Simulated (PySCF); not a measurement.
# Geometry relaxation of C$_{2}$H$_{5}$Cl (charge −1)

C$_{2}$H$_{5}$Cl, charge −1, multiplicity 2, computed with PBE0-D3(BJ)/ma-def2-SVP geometry optimisation, gas phase (PySCF 2.14.0).

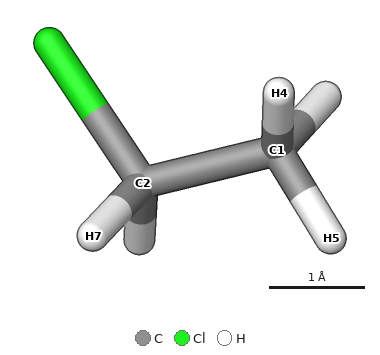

**Figure 1.** The structure as given in the input (stick view, seen at a tilt; atoms are numbered from 1 in the order of the input). Bond lengths as drawn: C–C 1.51 Å, C–Cl 1.80 Å and C–H 1.10 Å.

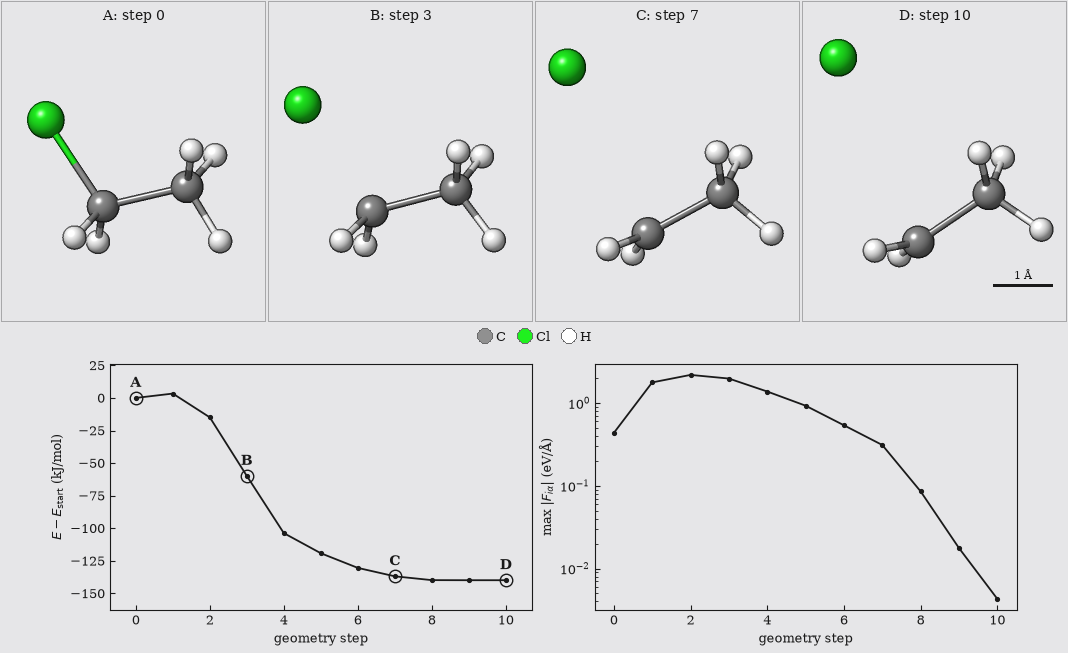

**Figure 2.** Frames of the relaxation (ball-and-stick view, seen at a tilt) above the curves, on which the letters mark them (steps are counted from 0).

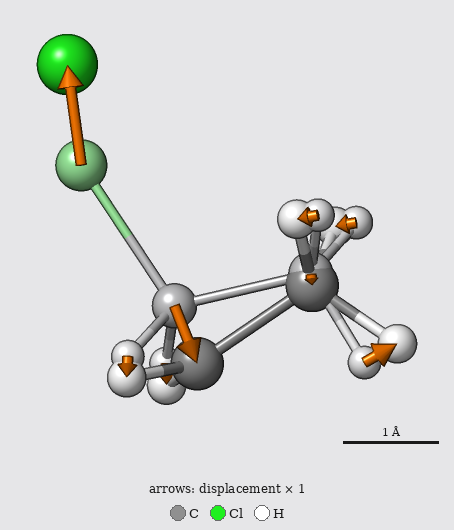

**Figure 3.** Start (faint) and end (solid) with the displacements as orange arrows, at true length (ball-and-stick view, seen at a tilt). The two geometries are laid on each other by the best rigid fit. The energy falls by 139.9 kJ/mol in 10 geometry steps. The largest force component goes from 0.44 to 0.0043 eV/Å. The largest move after the best rigid fit is that of Cl3, 1.07 Å. By element the largest moves are Cl 1.07 Å, C 0.66 Å, H 0.41 Å. Among the contacts that change: C2–Cl3 1.798 → 3.463 Å, C1–C2 1.508 → 1.485 Å, C1–H5 1.102 → 1.111 Å, C2–H7 1.098 → 1.093 Å. Bonds break: C2–Cl3 (1.80 → 3.46 Å). Among the angles that change: C1–C2–H7 112.0° → 120.6°, H7–C2–H8 108.5° → 116.4°, C2–C1–H5 109.5° → 112.8°. (Atoms are counted from 1 in the order of the input.)

These pictures come from the run below.

## Input
```
{"job": {"xc": "PBE0", "basis": "ma-def2-SVP", "d3": "d3bj", "grid": 1, "kind": "geom"}, "charge": -1, "multiplicity": 2}
C      0.782482     0.164312     0.042004
C     -0.651634    -0.284933    -0.088225
Cl    -1.803721     1.040907     0.293972
H      1.004048     0.500547     1.065295
H      1.454338    -0.676056    -0.196920
H      1.006825     0.990173    -0.648530
H     -0.890450    -1.104484     0.602961
H     -0.889521    -0.610729    -1.109842
```

The first line tells a small driver script what to run in PySCF; the rest is the geometry in Å.

Launch command:
```bash
OMP_NUM_THREADS=1 python <driver script> task.json out
```

## The program's output
```
step   0  E = -538.93055680  max force = 0.008487
step   1  E = -538.92928243  max force = 0.034614
step   2  E = -538.93624042  max force = 0.042661
step   3  E = -538.95335286  max force = 0.038549
step   4  E = -538.97007121  max force = 0.026868
step   5  E = -538.97594898  max force = 0.018113
step   6  E = -538.98023221  max force = 0.010500
step   7  E = -538.98269229  max force = 0.006062
step   8  E = -538.98380690  max force = 0.001667
step   9  E = -538.98383281  max force = 0.000344
step  10  E = -538.98383354  max force = 0.000084
optimisation converged
```

## Trajectory as extended XYZ (Å, eV, eV/Å), 11 frames, from step=0 to step=10
```
8
Properties=species:S:1:pos:R:3:forces:R:3 step=0 energy=-14665.04742
C     0.7825    0.1643    0.0420   -0.1037  -0.0276  -0.0081
C    -0.6516   -0.2849   -0.0882    0.4364  -0.1095  -0.0310
Cl   -1.8037    1.0409    0.2940   -0.3484   0.2543   0.0744
H     1.0041    0.5006    1.0653    0.0678  -0.0780   0.1146
H     1.4543   -0.6761   -0.1969   -0.0775   0.0626   0.0152
H     1.0068    0.9902   -0.6485    0.0666  -0.0060  -0.1379
H    -0.8904   -1.1045    0.6030   -0.0207  -0.0427  -0.0327
H    -0.8895   -0.6107   -1.1098   -0.0205  -0.0532   0.0054
8
Properties=species:S:1:pos:R:3:forces:R:3 step=1 energy=-14665.01274
C     0.8210    0.1578    0.0388    0.0472  -0.0821  -0.0037
C    -0.6193   -0.2683   -0.0831    1.0734  -1.7799  -0.5097
Cl   -2.0537    1.0510    0.2990   -0.8667   1.4285   0.4146
H     1.0714    0.4771    1.0668   -0.0144   0.0745   0.0776
H     1.4655   -0.7047   -0.2081   -0.0614   0.3749   0.1070
H     1.0711    0.9721   -0.6639   -0.0085   0.1233  -0.0414
H    -0.8720   -1.0784    0.6081   -0.0824  -0.1072   0.1071
H    -0.8725   -0.5868   -1.0990   -0.0872  -0.0320  -0.1516
8
Properties=species:S:1:pos:R:3:forces:R:3 step=2 energy=-14665.20208
C     0.8143    0.1517    0.0369   -0.2261  -0.0064   0.0025
C    -0.6174   -0.3100   -0.0949    1.5850  -2.1937  -0.6361
Cl   -1.9966    1.1296    0.3226   -1.4950   1.9413   0.5664
H     1.0403    0.4830    1.0692   -0.0567   0.0908  -0.0387
H     1.4989   -0.6707   -0.1988    0.3027   0.0057   0.0007
H     1.0400    0.9792   -0.6632   -0.0559   0.0611   0.0773
H    -0.8833   -1.1184    0.5998   -0.0258   0.0193   0.1193
H    -0.8847   -0.6248   -1.1130   -0.0282   0.0820  -0.0913
8
Properties=species:S:1:pos:R:3:forces:R:3 step=3 energy=-14665.66773
C     0.8164    0.1276    0.0292   -0.5469   0.1239   0.0373
C    -0.6053   -0.3636   -0.1102    1.6981  -1.9823  -0.5793
Cl   -2.0109    1.2631    0.3648   -1.3247   1.6504   0.4843
H     1.0036    0.4822    1.0608    0.0046   0.0587  -0.0743
H     1.5711   -0.6434   -0.1927    0.3100  -0.1434  -0.0423
H     1.0022    0.9753   -0.6575    0.0044   0.0112   0.0929
H    -0.8812   -1.1607    0.5969   -0.0722   0.1193   0.1119
H    -0.8845   -0.6608   -1.1326   -0.0732   0.1623  -0.0305
8
Properties=species:S:1:pos:R:3:forces:R:3 step=4 energy=-14666.12266
C     0.8172    0.0965    0.0194   -0.0133   0.1761   0.0501
C    -0.5730   -0.4391   -0.1319    0.9913  -1.3816  -0.4045
Cl   -2.0905    1.4673    0.4279   -0.4632   0.6125   0.1802
H     0.9677    0.4744    1.0451    0.0374   0.0202   0.0239
H     1.6615   -0.6159   -0.1868   -0.3089   0.0652   0.0185
H     0.9650    0.9617   -0.6493    0.0364   0.0282  -0.0086
H    -0.8657   -1.2161    0.5917   -0.1399   0.2424   0.0595
H    -0.8707   -0.7091   -1.1575   -0.1398   0.2371   0.0809
8
Properties=species:S:1:pos:R:3:forces:R:3 step=5 energy=-14666.28260
C     0.8174    0.0905    0.0172    0.1083   0.2581   0.0750
C    -0.5336   -0.5081   -0.1519    0.5352  -0.9314  -0.2728
Cl   -2.1211    1.5827    0.4637   -0.2183   0.3010   0.0880
H     0.9526    0.4757    1.0428   -0.0225  -0.0318   0.0013
H     1.6754   -0.5987   -0.1833   -0.1562   0.0119   0.0034
H     0.9489    0.9625   -0.6469   -0.0232  -0.0263  -0.0175
H    -0.8610   -1.2483    0.5895   -0.1114   0.2066   0.0701
H    -0.8670   -0.7368   -1.1724   -0.1119   0.2120   0.0525
8
Properties=species:S:1:pos:R:3:forces:R:3 step=6 energy=-14666.39916
C     0.8193    0.0824    0.0145    0.0881   0.1948   0.0563
C    -0.4763   -0.6051   -0.1802    0.2212  -0.5399  -0.1583
Cl   -2.1323    1.7264    0.5068   -0.0798   0.1217   0.0352
H     0.9135    0.4698    1.0421   -0.0200  -0.0226   0.0083
H     1.7030   -0.5684   -0.1760    0.0056   0.0007   0.0003
H     0.9087    0.9580   -0.6491   -0.0202  -0.0148  -0.0183
H    -0.8587   -1.2800    0.5888   -0.0971   0.1144   0.0933
H    -0.8658   -0.7635   -1.1883   -0.0978   0.1457  -0.0169
8
Properties=species:S:1:pos:R:3:forces:R:3 step=7 energy=-14666.46610
C     0.8188    0.0700    0.0108    0.0302   0.0687   0.0191
C    -0.4157   -0.7137   -0.2119    0.1224  -0.3117  -0.0915
Cl   -2.1158    1.8763    0.5506   -0.0201   0.0394   0.0119
H     0.8588    0.4575    1.0405   -0.0029   0.0090   0.0102
H     1.7452   -0.5217   -0.1635    0.0168   0.0190   0.0062
H     0.8534    0.9474   -0.6532   -0.0028   0.0130  -0.0035
H    -0.8628   -1.3076    0.5854   -0.0715   0.0630   0.0869
H    -0.8704   -0.7885   -1.1999   -0.0720   0.0996  -0.0393
8
Properties=species:S:1:pos:R:3:forces:R:3 step=8 energy=-14666.49643
C     0.8092    0.0531    0.0056    0.0698   0.0209   0.0047
C    -0.3461   -0.8376   -0.2487   -0.0493  -0.0857  -0.0232
Cl   -2.0646    2.0334    0.5979    0.0009   0.0005   0.0008
H     0.7859    0.4402    1.0354    0.0110   0.0242   0.0030
H     1.7852   -0.4573   -0.1457    0.0001   0.0152   0.0051
H     0.7801    0.9308   -0.6572    0.0117   0.0222   0.0094
H    -0.8650   -1.3301    0.5743   -0.0222  -0.0202   0.0728
H    -0.8732   -0.8127   -1.2029   -0.0221   0.0229  -0.0725
8
Properties=species:S:1:pos:R:3:forces:R:3 step=9 energy=-14666.49713
C     0.8088    0.0514    0.0050    0.0080  -0.0146  -0.0045
C    -0.3442   -0.8485   -0.2519   -0.0177   0.0017   0.0004
Cl   -2.0588    2.0432    0.6014    0.0014  -0.0013   0.0002
H     0.7833    0.4409    1.0342   -0.0045   0.0042  -0.0013
H     1.7883   -0.4523   -0.1441   -0.0038   0.0002   0.0007
H     0.7777    0.9306   -0.6563   -0.0039   0.0022   0.0027
H    -0.8679   -1.3324    0.5761    0.0104   0.0039   0.0008
H    -0.8759   -0.8132   -1.2058    0.0101   0.0037   0.0010
8
Properties=species:S:1:pos:R:3:forces:R:3 step=10 energy=-14666.49715
C     0.8090    0.0511    0.0049    0.0024  -0.0036  -0.0015
C    -0.3461   -0.8461   -0.2513   -0.0033  -0.0027  -0.0009
Cl   -2.0585    2.0406    0.6012    0.0011  -0.0006   0.0005
H     0.7841    0.4412    1.0339   -0.0020   0.0018  -0.0009
H     1.7874   -0.4543   -0.1445   -0.0013  -0.0004   0.0004
H     0.7789    0.9305   -0.6562   -0.0012   0.0005   0.0009
H    -0.8677   -1.3315    0.5770    0.0021   0.0036  -0.0028
H    -0.8758   -0.8119   -1.2063    0.0022   0.0016   0.0043
```

## Key numbers

- outcome: converged
- total energy: −538.983834 hartree
- ⟨S²⟩: 0.755
- point group: Cs
- hardware: 1 CPU thread, shared host
- wall time: 47 s
- peak memory: 0.36 GiB

Hardware: one thread of Arm Neoverse N1. The machine was shared with other jobs.
